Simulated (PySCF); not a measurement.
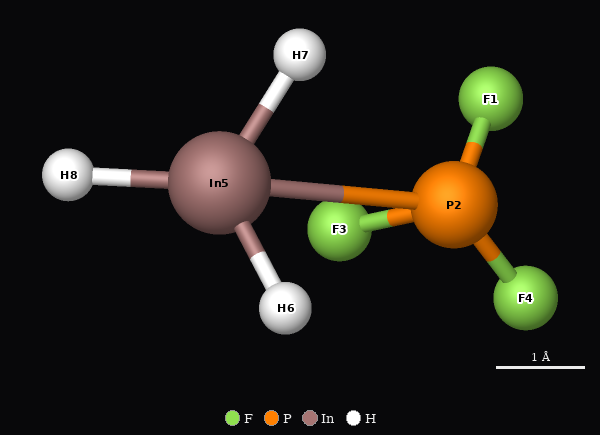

The starting structure (ball-and-stick view, seen at a tilt; atoms are numbered from 1 in the order of the input). Sticks mark near contacts.

## Geometry relaxation of InPH$_{3}$F$_{3}$ (part 1 of 2)

System: InPH$_{3}$F$_{3}$, SMILES F[P+](F)(F)[InH3-].
Method: PBE0-D3(BJ)/def2-SVP geometry optimisation, gas phase (PySCF 2.14.0).

**What the program printed**
```
step   0  E = -832.07860813  max force = 0.031204
step   1  E = -832.08967440  max force = 0.019364
step   2  E = -832.09188305  max force = 0.012908
step   3  E = -832.09376557  max force = 0.004617
step   4  E = -832.09438432  max force = 0.005670
step   5  E = -832.09489309  max force = 0.004477
step   6  E = -832.09519606  max force = 0.002967
step   7  E = -832.09542236  max force = 0.002594
step   8  E = -832.09547034  max force = 0.001632
step   9  E = -832.09550402  max force = 0.000469
step  10  E = -832.09552945  max force = 0.001484
step  11  E = -832.09555265  max force = 0.002221
step  12  E = -832.09557191  max force = 0.001721
step  13  E = -832.09559942  max force = 0.000837
step  14  E = -832.09563290  max force = 0.001800
step  15  E = -832.09564422  max force = 0.001887
step  16  E = -832.09566088  max force = 0.001185
step  17  E = -832.09567465  max force = 0.001351
step  18  E = -832.09569160  max force = 0.002061
step  19  E = -832.09573381  max force = 0.002097
step  20  E = -832.09579435  max force = 0.001281
step  21  E = -832.09512413  max force = 0.005280
step  22  E = -832.09596205  max force = 0.001503
step  23  E = -832.09602756  max force = 0.002237
step  24  E = -832.09584737  max force = 0.006254
step  25  E = -832.09608307  max force = 0.005024
step  26  E = -832.09619307  max force = 0.000553
step  27  E = -832.09621071  max force = 0.000657
step  28  E = -832.09623058  max force = 0.000744
step  29  E = -832.09624777  max force = 0.000170
step  30  E = -832.09625287  max force = 0.000230
optimisation converged
```

**Trajectory as extended XYZ (Å, eV, eV/Å), 31 frames, from step=0 to step=30**
```
8
Properties=species:S:1:pos:R:3:forces:R:3 step=0 energy=-22642.01220
F    -1.8204    1.5641   -0.0854   -0.3843   1.6046   0.3293
P    -1.0581    0.4081   -0.8083   -0.1357   0.1169  -0.1881
F    -1.0719   -0.4909    0.5406    1.0122  -0.6548   0.7031
F    -2.3424   -0.3091   -1.3254   -1.2288  -0.7762  -1.2232
In    1.5116   -0.3290    0.4307    1.0025  -0.2405   0.6916
H     1.2695   -1.2437   -0.9839   -0.0220  -0.2292  -0.3548
H     1.1564    1.3577    0.4182   -0.0993   0.2147  -0.0256
H     2.4103   -0.9763    1.7611   -0.1447  -0.0356   0.0676
8
Properties=species:S:1:pos:R:3:forces:R:3 step=1 energy=-22642.31333
F    -1.8803    1.6525   -0.0836    0.1659  -0.3502  -0.2134
P    -1.1411    0.4382   -0.8250   -0.9957   0.0264   0.1062
F    -0.9739   -0.4913    0.5295    0.0085   0.1683  -0.3139
F    -2.4532   -0.3235   -1.3631    0.3876   0.2600   0.2542
In    1.5814   -0.3493    0.4492    0.4705  -0.1284   0.2009
H     1.4032   -1.2726   -1.0090    0.0299   0.0239  -0.0320
H     1.1790    1.3469    0.4015    0.0200   0.0107  -0.0379
H     2.3401   -1.0201    1.8480   -0.0866  -0.0106   0.0360
8
Properties=species:S:1:pos:R:3:forces:R:3 step=2 energy=-22642.37343
F    -1.9465    1.6511   -0.0812    0.1170  -0.1050  -0.0970
P    -1.2150    0.4513   -0.8370   -0.6638  -0.0927   0.1886
F    -1.0114   -0.4808    0.5012    0.1786   0.1412  -0.2499
F    -2.5331   -0.3091   -1.3338    0.2023   0.1195   0.0388
In    1.6289   -0.3627    0.4568    0.3556  -0.0248   0.0672
H     1.5340   -1.2756   -1.0171   -0.0474   0.0086   0.0065
H     1.2621    1.3414    0.3779   -0.0347  -0.0254  -0.0035
H     2.3361   -1.0348    1.8807   -0.1075  -0.0213   0.0494
8
Properties=species:S:1:pos:R:3:forces:R:3 step=3 energy=-22642.42466
F    -2.0198    1.6432   -0.0666   -0.0749   0.1551   0.2084
P    -1.3056    0.4733   -0.8612    0.1896   0.0279  -0.2374
F    -0.9643   -0.4604    0.4277    0.0222  -0.0185   0.0465
F    -2.6196   -0.3044   -1.2935   -0.1870  -0.1634  -0.0460
In    1.7293   -0.3640    0.4602   -0.0221  -0.0118   0.0088
H     1.6046   -1.2772   -1.0110    0.0453  -0.0071   0.0049
H     1.3137    1.3257    0.3633    0.0585   0.0161   0.0082
H     2.3169   -1.0553    1.9285   -0.0316   0.0018   0.0065
8
Properties=species:S:1:pos:R:3:forces:R:3 step=4 energy=-22642.44150
F    -2.0861    1.6140   -0.0410   -0.0687   0.1183   0.1741
P    -1.3721    0.4733   -0.8790    0.1577   0.1208  -0.2916
F    -0.9520   -0.4580    0.3820    0.0770  -0.0517   0.1361
F    -2.6787   -0.3348   -1.2756   -0.1409  -0.1483  -0.0255
In    1.7503   -0.3517    0.4614    0.0475   0.0153  -0.0264
H     1.6560   -1.2570   -1.0164    0.0096  -0.0108   0.0103
H     1.4979    1.3691    0.3666   -0.0341  -0.0153  -0.0038
H     2.2399   -1.0740    1.9495   -0.0481  -0.0283   0.0268
8
Properties=species:S:1:pos:R:3:forces:R:3 step=5 energy=-22642.45534
F    -2.1262    1.6136    0.0347   -0.0060   0.0492  -0.0018
P    -1.4453    0.5146   -0.8901   -0.0261   0.2302  -0.1230
F    -0.9129   -0.4190    0.3234    0.1116  -0.1882   0.0935
F    -2.7582   -0.3209   -1.2129   -0.0252  -0.0987   0.0151
In    1.7810   -0.3689    0.4369    0.0474   0.0211   0.0078
H     1.9058   -1.2999   -1.0215   -0.0452  -0.0013  -0.0072
H     1.4980    1.3429    0.3031   -0.0123  -0.0030  -0.0121
H     2.1129   -1.0814    1.9739   -0.0442  -0.0093   0.0277
8
Properties=species:S:1:pos:R:3:forces:R:3 step=6 energy=-22642.46359
F    -2.1568    1.5853    0.0630    0.0432  -0.0021  -0.0803
P    -1.4752    0.5240   -0.9084   -0.1526   0.1241   0.0680
F    -0.8673   -0.4131    0.2715    0.1052  -0.0854   0.0118
F    -2.7723   -0.3554   -1.1863    0.0611  -0.0324  -0.0038
In    1.8008   -0.3536    0.4388   -0.0345  -0.0225   0.0254
H     1.9089   -1.2830   -1.0225   -0.0029   0.0014  -0.0020
H     1.5970    1.3685    0.3046   -0.0073   0.0069  -0.0091
H     2.0200   -1.0918    1.9868   -0.0121   0.0101  -0.0100
8
Properties=species:S:1:pos:R:3:forces:R:3 step=7 energy=-22642.46974
F    -2.1838    1.5642    0.0983    0.0591  -0.0833  -0.0865
P    -1.5139    0.5375   -0.9184   -0.1334   0.0400   0.1025
F    -0.8062   -0.3984    0.2125    0.0013   0.0143  -0.0438
F    -2.7859   -0.3943   -1.1417    0.0949   0.0239   0.0185
In    1.8068   -0.3444    0.4361   -0.0424  -0.0186   0.0050
H     1.9833   -1.2751   -1.0184    0.0075   0.0012   0.0040
H     1.6571    1.3823    0.2869    0.0009   0.0072   0.0007
H     1.8978   -1.0910    1.9921    0.0120   0.0153  -0.0004
8
Properties=species:S:1:pos:R:3:forces:R:3 step=8 energy=-22642.47105
F    -2.2097    1.5334    0.1219    0.0391  -0.0311  -0.0398
P    -1.5465    0.5412   -0.9291   -0.0839  -0.0091   0.0799
F    -0.7645   -0.3827    0.1636   -0.0225   0.0217  -0.0336
F    -2.7906   -0.4342   -1.1074    0.0496   0.0103  -0.0200
In    1.8080   -0.3316    0.4356   -0.0086  -0.0100   0.0007
H     2.0450   -1.2654   -1.0083    0.0050  -0.0027   0.0041
H     1.6966    1.3974    0.2766    0.0001   0.0054   0.0055
H     1.8169   -1.0774    1.9945    0.0213   0.0156   0.0032
8
Properties=species:S:1:pos:R:3:forces:R:3 step=9 energy=-22642.47197
F    -2.2115    1.5301    0.1127   -0.0062  -0.0180   0.0119
P    -1.5432    0.5345   -0.9290    0.0089   0.0067  -0.0241
F    -0.7694   -0.3886    0.1688   -0.0175   0.0062   0.0030
F    -2.7824   -0.4427   -1.1198    0.0004  -0.0063   0.0001
In    1.8061   -0.3260    0.4391   -0.0052  -0.0025  -0.0044
H     2.0324   -1.2629   -1.0046    0.0057   0.0013   0.0047
H     1.6754    1.4021    0.2802    0.0013   0.0007   0.0018
H     1.8477   -1.0658    2.0000    0.0127   0.0119   0.0070
8
Properties=species:S:1:pos:R:3:forces:R:3 step=10 energy=-22642.47266
F    -2.2276    1.5088    0.1033   -0.0448   0.0215   0.0499
P    -1.5467    0.5214   -0.9355    0.0738   0.0069  -0.0763
F    -0.7715   -0.3947    0.1658    0.0082  -0.0164   0.0272
F    -2.7726   -0.4688   -1.1347   -0.0444  -0.0261  -0.0047
In    1.8060   -0.3102    0.4462    0.0085   0.0017  -0.0007
H     2.0351   -1.2538   -0.9922    0.0021   0.0024   0.0019
H     1.6541    1.4156    0.2824   -0.0028   0.0016  -0.0031
H     1.8784   -1.0375    2.0122   -0.0006   0.0084   0.0059
8
Properties=species:S:1:pos:R:3:forces:R:3 step=11 energy=-22642.47329
F    -2.2598    1.4660    0.0880   -0.0653   0.0425   0.0624
P    -1.5518    0.4961   -0.9481    0.1142  -0.0001  -0.0814
F    -0.7704   -0.4071    0.1592    0.0186  -0.0308   0.0296
F    -2.7543   -0.5187   -1.1626   -0.0629  -0.0292  -0.0063
In    1.8078   -0.2792    0.4604    0.0173   0.0102   0.0002
H     2.0518   -1.2357   -0.9666   -0.0017   0.0042  -0.0007
H     1.6126    1.4409    0.2816   -0.0042   0.0001  -0.0089
H     1.9192   -0.9816    2.0356   -0.0160   0.0032   0.0050
8
Properties=species:S:1:pos:R:3:forces:R:3 step=12 energy=-22642.47381
F    -2.2876    1.4260    0.0750   -0.0449   0.0284   0.0373
P    -1.5521    0.4721   -0.9584    0.0885  -0.0079  -0.0333
F    -0.7679   -0.4219    0.1554    0.0126  -0.0256   0.0106
F    -2.7358   -0.5621   -1.1892   -0.0415  -0.0117  -0.0039
In    1.8090   -0.2501    0.4737    0.0178   0.0141  -0.0009
H     2.0708   -1.2167   -0.9429   -0.0032   0.0024  -0.0022
H     1.5792    1.4639    0.2767   -0.0058  -0.0002  -0.0102
H     1.9396   -0.9304    2.0572   -0.0234   0.0005   0.0028
8
Properties=species:S:1:pos:R:3:forces:R:3 step=13 energy=-22642.47456
F    -2.3083    1.3887    0.0697    0.0029  -0.0037  -0.0076
P    -1.5487    0.4520   -0.9648    0.0195  -0.0164   0.0430
F    -0.7615   -0.4390    0.1511   -0.0033  -0.0145  -0.0200
F    -2.7183   -0.5967   -1.2106   -0.0008   0.0150  -0.0031
In    1.8100   -0.2238    0.4838    0.0043   0.0163  -0.0052
H     2.1101   -1.2002   -0.9185   -0.0040   0.0012  -0.0015
H     1.5368    1.4809    0.2596    0.0016   0.0003  -0.0076
H     1.9350   -0.8810    2.0773   -0.0202   0.0017   0.0020
8
Properties=species:S:1:pos:R:3:forces:R:3 step=14 energy=-22642.47547
F    -2.3255    1.3454    0.0695    0.0521  -0.0376  -0.0440
P    -1.5417    0.4283   -0.9675   -0.0573  -0.0234   0.0926
F    -0.7509   -0.4632    0.1470   -0.0188   0.0103  -0.0398
F    -2.6972   -0.6334   -1.2313    0.0396   0.0410   0.0023
In    1.8067   -0.1932    0.4926   -0.0004   0.0114  -0.0116
H     2.1400   -1.1759   -0.8978   -0.0002  -0.0043   0.0013
H     1.5205    1.5060    0.2402   -0.0044  -0.0014  -0.0006
H     1.9032   -0.8333    2.0946   -0.0106   0.0041  -0.0002
8
Properties=species:S:1:pos:R:3:forces:R:3 step=15 energy=-22642.47578
F    -2.3270    1.3142    0.0857    0.0703  -0.0434  -0.0498
P    -1.5348    0.4161   -0.9621   -0.0837  -0.0166   0.0971
F    -0.7384   -0.4858    0.1405   -0.0278   0.0024  -0.0443
F    -2.6838   -0.6495   -1.2389    0.0434   0.0395   0.0001
In    1.8044   -0.1727    0.4914   -0.0186   0.0071  -0.0118
H     2.2074   -1.1646   -0.8739   -0.0017  -0.0027   0.0031
H     1.4639    1.5109    0.2003    0.0120   0.0038   0.0027
H     1.8635   -0.7878    2.1045    0.0062   0.0099   0.0029
8
Properties=species:S:1:pos:R:3:forces:R:3 step=16 energy=-22642.47623
F    -2.3197    1.3006    0.0945    0.0491  -0.0241  -0.0221
P    -1.5265    0.4075   -0.9550   -0.0609  -0.0059   0.0462
F    -0.7386   -0.5051    0.1440   -0.0096  -0.0015  -0.0255
F    -2.6769   -0.6523   -1.2448    0.0196   0.0216   0.0012
In    1.7986   -0.1624    0.4881   -0.0097   0.0022  -0.0062
H     2.2090   -1.1594   -0.8710   -0.0011  -0.0031   0.0026
H     1.4521    1.5184    0.1864    0.0042   0.0008   0.0022
H     1.8570   -0.7663    2.1053    0.0085   0.0100   0.0017
8
Properties=species:S:1:pos:R:3:forces:R:3 step=17 energy=-22642.47661
F    -2.2964    1.2812    0.1316   -0.0133   0.0273   0.0461
P    -1.5205    0.3994   -0.9360    0.0187   0.0157  -0.0695
F    -0.7352   -0.5394    0.1407    0.0203  -0.0262   0.0136
F    -2.6796   -0.6450   -1.2378   -0.0401  -0.0200  -0.0006
In    1.7914   -0.1502    0.4717    0.0036  -0.0048   0.0144
H     2.2325   -1.1592   -0.8680   -0.0021  -0.0023  -0.0007
H     1.4155    1.5202    0.1457   -0.0001  -0.0003  -0.0019
H     1.8474   -0.7262    2.0995    0.0129   0.0106  -0.0014
8
Properties=species:S:1:pos:R:3:forces:R:3 step=18 energy=-22642.47707
F    -2.2777    1.2816    0.1595   -0.0402   0.0482   0.0678
P    -1.5243    0.4017   -0.9242    0.0533   0.0204  -0.1060
F    -0.7370   -0.5543    0.1352    0.0331  -0.0363   0.0252
F    -2.6963   -0.6284   -1.2228   -0.0596  -0.0339  -0.0003
In    1.7918   -0.1522    0.4581    0.0073  -0.0048   0.0232
H     2.2360   -1.1688   -0.8742   -0.0026  -0.0012  -0.0023
H     1.4020    1.5136    0.1247   -0.0016  -0.0002  -0.0060
H     1.8606   -0.7124    2.0911    0.0103   0.0079  -0.0015
```

Cost: the PBE0-D3(BJ)/def2-SVP geometry optimisation behind this (8 atoms in its input) needed 2.5 min on one thread of Intel Xeon Platinum 8375C, with a peak memory of 0.43 GiB. The host was shared, so the time is rough.
